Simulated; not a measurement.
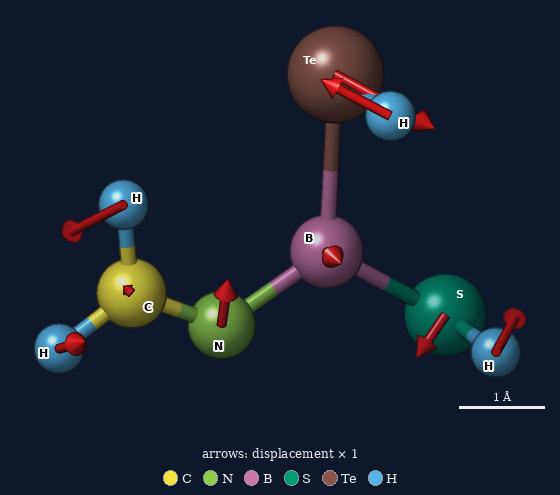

A relaxation of CH₄BNSTe (coarse preliminary run). The starting structure is drawn; red arrows show the displacements, at their true length. The two geometries are superimposed by the best rigid fit.

Style: ball-and-stick. Shown at a tilt.

The start comes from a force field.

Method: RKS PBE-D4/def2-SVP. Set-up: force threshold 0.03 eV/Å; at most 200 steps.

What did the optimiser do to the structure, and how much energy did it gain?

The largest move after the best rigid fit is that of the Te atom, 1.52 Å. By element the largest moves are Te 1.52 Å, H 1.39 Å, N 0.67 Å, S 0.64 Å, B 0.40 Å, C 0.14 Å. Among the contacts that change: B–N 1.523 → 1.368 Å, H–S 1.436 → 1.361 Å, C–H 1.147 → 1.117 Å, C–H 1.089 → 1.117 Å. Among the angles between lasting bonds that change: C–N–B 125.1° → 176.6°, B–S–H 89.1° → 96.6°, N–B–S 116.9° → 120.0°. Among other motions, groups turn about B–Te by about 90°, B–S by about 90°. The energy falls by 1.794 eV in 27 accepted moves (29 points after the start). The largest force component goes from 2.6 to 0.027 eV/Å. The line search rejected the trial steps at points 1, 28 of the run, counted from 0. The forces were under the threshold at step 26 (counted from 0), but the run went on from there. Cost: 24 s on 4 threads of AMD EPYC 9R45, on a shared host.
